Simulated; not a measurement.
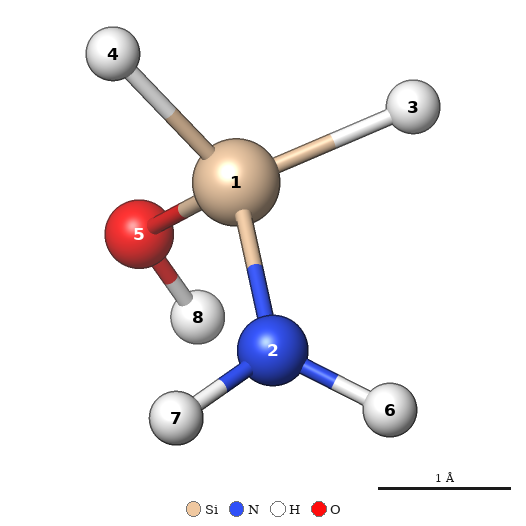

The view is orthographic, and the bar gives the scale. The computed structure is the end point of a PBE0-D4/def2-TZVP optimisation.

Give an XYZ file in the frame of the picture: x to the right, y up, z towards the viewer, origin at the mean of the atomic positions.

```xyz
8
H5NOSi
Si  -0.05   0.58  -0.09
N    0.23  -0.70   1.00
H    1.30   1.16  -0.34
H   -0.99   1.56   0.50
O   -0.78   0.19  -1.51
H    1.13  -1.15   1.08
H   -0.50  -1.21   1.45
H   -0.34  -0.44  -2.08
```

Cost: the PBE0-D4/def2-TZVP relaxation behind this (8 atoms in its input) needed 12 s on 4 threads of Arm Neoverse V2. The host was shared, so the time is rough. The program was a development build.
